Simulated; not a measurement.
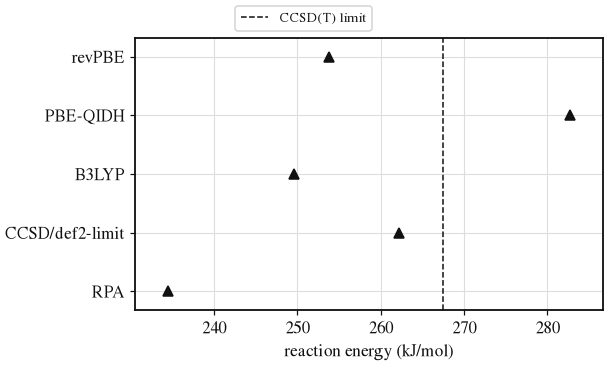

Electronic reaction energy of SiSbH₅O ([OH][SbH][SiH3]) → SbH₃O ([OH][SbH2]) + SiH₂ ([SiH2]) [singlet] (SMILES in brackets) at several levels (functionals in def2-TZVPP unless a basis is named), isolated molecules at PBE0-D4 triple-zeta geometries, minima by their frequencies, no zero-point or thermal terms. The line is frozen-core CCSD(T) at the basis limit (MP2 extrapolated from triple and quadruple zeta, plus CCSD(T) less MP2 in a smaller set). PBE-QIDH and RPA hold a correlation term that converges slowly with the basis, so part of the distance to the limit is basis error. No dispersion term is added to PBE-QIDH. Core potentials past Kr. The limit lies 12.3 kJ/mol from CCSD(T)/def2-TZVPP, so the line itself is uncertain by a part of that.

Q: Which level comes closest to the line (CCSD(T) limit), and which misses most?

A: Closest CCSD/def2-limit (262.2 kJ/mol), against 267.5 kJ/mol; farthest RPA (234.4 kJ/mol).

Q: Give the values.

A:
| level | kJ/mol | less CCSD(T) limit |
| --- | --- | --- |
| revPBE | 253.8 | −13.7 |
| PBE-QIDH | 282.7 | 15.2 |
| B3LYP | 249.6 | −17.9 |
| CCSD/def2-limit | 262.2 | −5.3 |
| RPA | 234.4 | −33.1 |
| CCSD(T) limit | 267.5 | 0.0 |

Note: outer-core shells are correlated without core-valence functions, which makes the correlated values less sure; spin-orbit coupling is left out, and with Sb it can shift these values.
